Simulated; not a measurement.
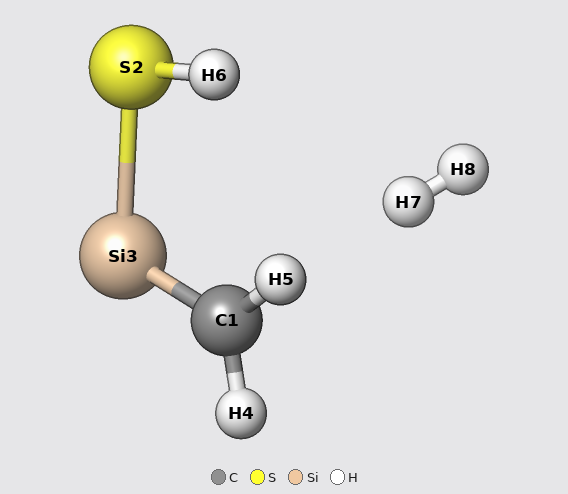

Charge −1, singlet. The geometry was computed by an optimisation with PBE0-D4/def2-TZVPD. No frequency run is at hand to confirm it as a minimum.

Describe the coordination of atom 1.

Answer. C1 has 3 neighbours (Si3 at 1.75, H4 at 1.09, H5 at 1.09 Å); the arrangement is trigonal planar.

Describe the coordination of atom 2.

Answer. S2 has 2 neighbours (Si3 at 2.26, H6 at 1.35 Å); the arrangement is bent.

Describe the coordination of atom 3.

Answer. Si3 has 2 neighbours (C1 at 1.75, S2 at 2.26 Å); the arrangement is bent.

The PBE0-D4/def2-TZVPD run behind this (8 atoms in its input) took 5.1 min of wall time on 2 threads of Arm Neoverse V1. The host was shared, so the time is rough. The program was a development build.
